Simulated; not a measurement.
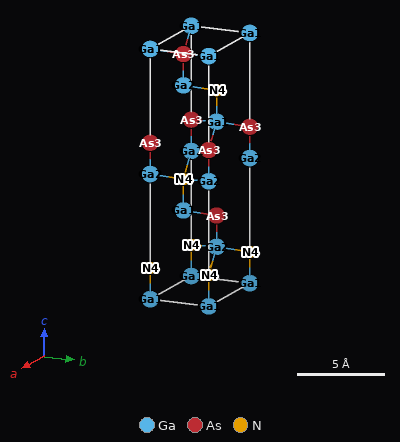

*The structure as given in the input (ball-and-stick view of the cell 3 times as large as that of the calculation, set on its symmetry axes, seen at an oblique angle; atoms are numbered from 1 in the order of the input). An atom can appear more than once, as a periodic image.*

Near neighbours in the periodic cell (some may lie outside the picture): Ga has 3 As at 2.12 Å and 1 N at 2.12 Å; Ga has 1 As at 2.12 Å and 3 N at 2.12 Å; As has 4 Ga at 2.12 Å; N has 4 Ga at 2.12 Å.

## Single-point calculation, with input and output: Ga2AsN

- system: Ga2AsN (4 atoms in the cell)
- method: DFT PBEsol, scalar-relativistic, plane waves, PAW, no spin polarisation

Figures and captions count atoms from 1; the log counts them from 0 in places.

## Log
```
basis.fft_grid_basis auto: the FFT boxes are laid along the combinations [[1, 0, -1], [0, 1, -1], [0, 0, 1]] of the cell's own vectors, 3.469, 3.469 and 6.008 Å long. The dense box has 24×24×45 points. Along the cell's own vectors, as sized, it would have 45×45×45, 3.52 times as many. Of the 6 symmetry operations that the crystal satisfies within crystal.symmetry.tolerance (time reversal apart; of a slab, those that keep its plane) the dense box along the cell's own vectors carries 6, and the one as laid loses 4 of those. basis.fft_grid_basis: typed keeps the cell's own vectors: state it where this run's energies or levels are differenced outside the engine with another run's, or held beside a run that keeps those vectors.
Engine: dft, aarch64-unknown-linux-gnu
Pseudopotentials: kind: paw
Pseudopotential: Ga, paw, valence charge 13, recommended cutoff 420 eV (normal), Ga.paw
Pseudopotential: As, paw, valence charge 15, recommended cutoff 420 eV (normal), As.paw
Pseudopotential: N, paw, valence charge 5, recommended cutoff 420 eV (normal), N.paw
Functional definition: PBEsol
  exchange = pbesol_x
  correlation = pbesol_c
Crystal: 4 atoms, lattice volume = 59.033 Å³
Basis set: ecut = 420 eV, 1141 PW (Γ), FFT grids on a1−a3, a2−a3, a3, exchange–correlation on 48×48×90 points (8 copies of the dense FFT grid, shifted against one another)
Bands: 28, of which v1, the nominal top of the filled ones, is band 23 counted from 1 (22 counted from 0)
Symmetry: 6 space group operations
Space group: R3m (ITA 160), of the structure as read, at distance tolerance 3.9e-5 Å
k-points: 32 of 216 (time reversal used)
Non-local potential: Ga, projectors of the file, l = 0: 2, l = 1: 2, l = 2: 3, l = 3: 1
Non-local potential: As, projectors of the file, l = 0: 2, l = 1: 2, l = 2: 3, l = 3: 1
Non-local potential: N, projectors of the file, l = 0: 2, l = 1: 2, l = 2: 1
PAW form: soft (Blöchl's): semilocal exchange-correlation on the pseudo side does not see the compensation charge
PAW frozen core: Ga, regenerated for the run's functional, and the local potential with it (the file was generated under x = pbe(κ = 0.804, μ = 0.2195149727645171), c = pbe(β = 0.06672455060314922))
PAW frozen core: As, regenerated for the run's functional, and the local potential with it (the file was generated under x = pbe(κ = 0.804, μ = 0.2195149727645171), c = pbe(β = 0.06672455060314922))
PAW frozen core: N, regenerated for the run's functional, and the local potential with it (the file was generated under x = pbe(κ = 0.804, μ = 0.2195149727645171), c = pbe(β = 0.06672455060314922))
PAW one-centre angular grid: Ga, 590 points (default); XC on 64 Gauss nodes
PAW one-centre angular grid: As, 590 points (default); XC on 64 Gauss nodes
PAW one-centre angular grid: N, 110 points (default); XC on 64 Gauss nodes
Initial density: superposition of atomic densities (neutral atoms: chi_scale 0, normalization atom), corrected by the library's trained network
Initial wavefunctions: pseudopotential atomic-orbital guess
Functional: x = pbesol(κ = 0.804, μ = 0.12345679012345678), c = pbesol(β = 0.046)
SCF iter   1: F=—  HF=-12676.459880 eV  |F-HF|=—  |Δ(HF+E_count)|=         —  Δρ=1.08e-2  dr2=7.88e-2  ethr=1.77e-3  ⟨swp⟩=5.4  Hψ=3591  notcnv=0
preconditioner: auto → Resta (q_TF=auto, 2.617 Å⁻¹)  ε∞=4.4  [insulator: Δε(μ)=0.181 eV  Ē_g=15.793 eV  σ=0.100 eV  W_gap=0.79  n_scr=22 (ndim 8)  ℏωp=29.0 eV  f_vac=0.014  D(μ)=0.07/eV (n_scr^D=0)  ε∞_Penn≈4.4]
SCF iter   2: F=—  HF=-12676.442820 eV  |F-HF|=—  |Δ(HF+E_count)|=   1.71e-2  Δρ=2.67e-3  dr2=3.45e-3  ethr=1.71e-4  ⟨swp⟩=2.0  Hψ=1404  notcnv=0  defer=24
SCF iter   3: F=—  HF=-12676.442164 eV  |F-HF|=—  |Δ(HF+E_count)|=   6.57e-4  Δρ=1.11e-3  dr2=8.47e-4  ethr=7.51e-6  ⟨swp⟩=2.0  Hψ=1068  notcnv=0  defer=24
SCF iter   4: F=—  HF=-12676.441993 eV  |F-HF|=—  |Δ(HF+E_count)|=   1.70e-4  Δρ=4.40e-4  dr2=1.22e-4  ethr=1.84e-6  ⟨swp⟩=2.2  Hψ=1270  notcnv=0  defer=24
SCF iter   5: F=—  HF=-12676.441935 eV  |F-HF|=—  |Δ(HF+E_count)|=   5.81e-5  Δρ=1.35e-4  dr2=1.16e-5  ethr=2.65e-7  ⟨swp⟩=2.0  Hψ=1573  notcnv=0  defer=24
SCF iter   6: F=—  HF=-12676.441933 eV  |F-HF|=—  |Δ(HF+E_count)|=   2.11e-6  Δρ=3.27e-5  dr2=8.28e-7  ethr=2.51e-8  ⟨swp⟩=2.4  Hψ=1498  notcnv=0  defer=24
SCF iter   7: F=-12676.441933 eV  HF=-12676.441933 eV  |F-HF|=7.91e-9  |Δ(HF+E_count)|=   3.06e-7  Δρ=1.31e-5  dr2=6.96e-8  ethr=2.17e-10  ⟨swp⟩=9.3  Hψ=4934  notcnv=0
SCF 1 converged in 7 iterations: F = -12676.441933 eV  dr2 = 6.96e-8
  greatest PAW one-centre occupation: 0.999 electrons in one spin orbital (limit 2), on the As atom at site 2 (counted from 0), in its partial waves of l = 2
```

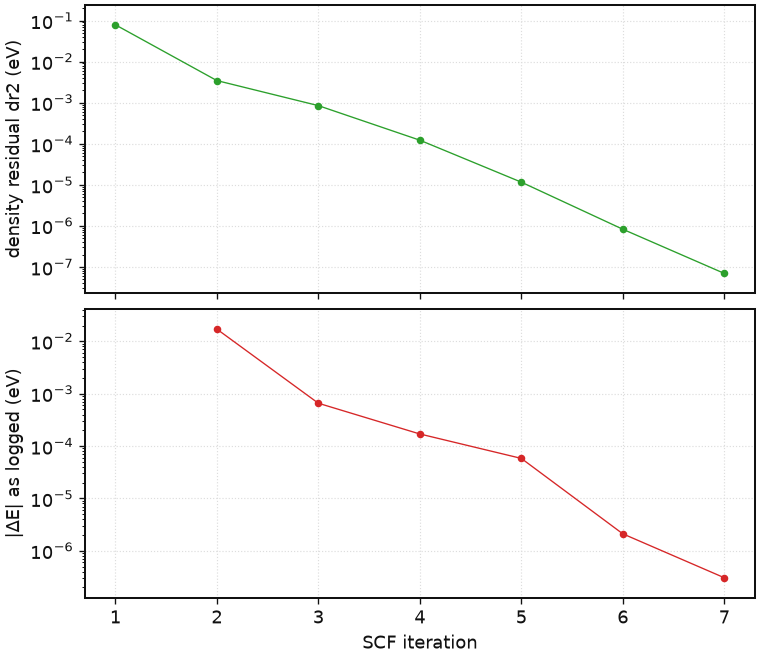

*Convergence of the self-consistent field: density residual dr2 and size of the energy change against the SCF iteration.*

The residual falls at every step.

```
SCF converged after 7 iterations
Free energy (F): -12676.441933 eV
Harris-Foulkes:  -12676.441933 eV  (|F-HF|=7.91e-9)
Internal energy: -12676.441338 eV  (E = F + TS)
E sigma→0 (E₀):  -12676.441636 eV
Entropy (-TS):   -0.000595 eV (-0.149 meV/atom)
Fermi energy:    11.043247 eV
--- Per-component energies (eV) ---
  E_band       = -253.894126
  E_kinetic    = 472.611907
  E_local      = -5786.219779  (includes V_loc(G=0)·N_el)
  E_nonlocal   = 230.574223
  E_hartree    = 2857.408274
  E_xc         = -280.094839
  E_vxc        = -277.765104  (∫ρ·V_xc dr)
  E_paw        = -5813.079122  (= ΣΔE_a)
  E_vpaw       = -607.911816  (= ΣTr[D̂ρ^β])
  E_aug_tail   = -0.000194  (compensation charges beyond the density's cutoff)
  E_ewald      = -4360.362291
  E_core_change = 2.720483  (= ΣΔE_core)
  E_smearing   = -0.000595  (= −TS)
  E_closure    = -0.000000  (closes the sum)
  Σ components = -12676.441933   (vs F -12676.441933, Δ=0.00e0)
--- Forces (eV/Å), atoms counted from 1 ---
  atom   1  Ga     0.00000000    -0.00000000    -5.40218968
  atom   2  Ga     0.00000000    -0.00000000     5.63265350
  atom   3  As     0.00000000     0.00000000    -0.39308929
  atom   4  N      0.00000000    -0.00000000     0.16261986
  max |Σ_I F_I| component: 5.61e-6 eV/Å
--- Stress (GPa, compression-positive) ---
       25.643959       0.000000       0.000000
        0.000000      25.643959       0.000000
        0.000000       0.000000      22.273010
  P = ⅓ Tr σ = 24.5203 GPa (245.203 kbar)
--- Band table (eV; the first three rows and the last of 32) ---
  k-point 0: bands = ["-24.6403", "-24.6247", "-24.6247", "-24.5906", "-24.5906", "-4.8731", "-4.5075", "-4.5075", "-4.4506", "-4.2219", "-4.2219", "-4.1456", "-3.8060", "-3.8060", "-3.7388", "-3.7388", "-1.8384", "2.9520", "9.3094", "9.3094", "10.4173", "10.9649", "10.9649", "11.0775", "14.8057", "16.0795", "16.0795", "17.0972"]
  k-point 1: bands = ["-24.6392", "-24.6253", "-24.6237", "-24.5910", "-24.5894", "-4.8591", "-4.5197", "-4.4761", "-4.3069", "-4.2243", "-4.1647", "-4.0982", "-3.8042", "-3.7757", "-3.7219", "-3.6554", "-1.6258", "3.3123", "7.5552", "8.5322", "8.9951", "9.9885", "10.0982", "12.5936", "14.8901", "16.1789", "17.3443", "17.3638"]
  k-point 2: bands = ["-24.6374", "-24.6262", "-24.6220", "-24.5917", "-24.5868", "-4.8822", "-4.4952", "-4.4135", "-4.3097", "-4.2270", "-4.1101", "-4.0025", "-3.8083", "-3.7864", "-3.6797", "-2.8037", "-1.1221", "3.7541", "5.3010", "6.3376", "8.4649", "8.7153", "8.9252", "13.6336", "14.2648", "15.1462", "17.0609", "18.1691"]
  k-point 31: bands = ["-24.6403", "-24.6247", "-24.6247", "-24.5907", "-24.5907", "-4.8395", "-4.5050", "-4.5050", "-4.4257", "-4.2185", "-4.2185", "-3.8125", "-3.8125", "-3.7392", "-3.7392", "-3.4037", "-3.2133", "5.2018", "7.0797", "9.4899", "9.4899", "10.6188", "10.6188", "12.9765", "14.5291", "16.3631", "16.3631", "16.4139"]
```

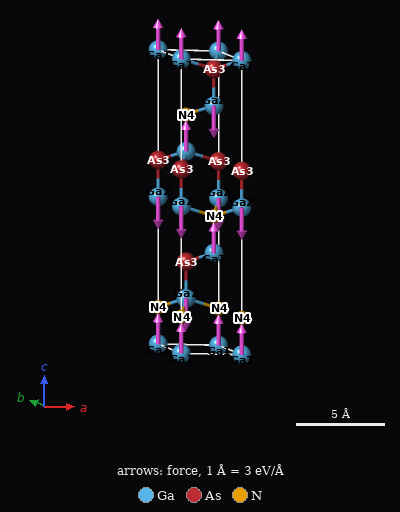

*Forces on the atoms as pink arrows (ball-and-stick view of the cell 3 times as large as that of the calculation, set on its symmetry axes, seen slightly off an axis; atoms are numbered from 1 in the order of the input); the smallest are left out.*

The largest act on Ga2 (5.63 eV/Å); Ga1 (5.40 eV/Å). The geometry is not a stationary point of this energy.

The run was set up as follows.

## Input file
```yaml
crystal:
  lattice:
    - [1.7344542189, 1.0013876102, 5.664703758]
    - [-1.7344542189, 1.0013876102, 5.664703758]
    - [0.0, -2.0027752204, 5.664703758]
  atoms:
    - { symbol: Ga, position: [0.0, 0.0, 0.0] }
    - { symbol: Ga, position: [0.5, 0.5, 0.5] }
    - { symbol: As, position: [0.375, 0.375, 0.375] }
    - { symbol: "N", position: [0.875, 0.875, 0.875] }
basis:
  ecutwfc: 420
kpoints:
  mp_grid: { grid: [6, 6, 6] }
hamiltonian:
  xc: pbesol
scf:
  occupations: { method: gaussian, width: 0.1 }
output:
  forces: true
  stress: true
  eigenvalues: true
```

Launch command:
```bash
dft run input.yaml --threads 2 --pin off --max-ram 7168MiB --backend cpu --events-out ev --progress --plain --runs-dir out
```

## Key numbers

| quantity | value |
| --- | --- |
| outcome | converged |
| space group (tolerance 0.01 Å) | R3m (160) |
| electrons treated | 46 |
| free energy | −12676.4419 eV |
| Fermi energy | 11.043 eV |
| gap on the k-point mesh | 0.11 eV |
| pressure | 24.52 GPa |
| largest force (length of the vector) | 5.633 eV/Å |
| hardware | 2 threads of Arm Neoverse V2, 24 GiB of memory available, shared host |
| wall time | 2.3 s (CPU time 4.5 s) |
| peak memory | 0.33 GiB |

## Remarks

The cell is under a pressure of 25 GPa at this level, so it is not at its equilibrium volume.
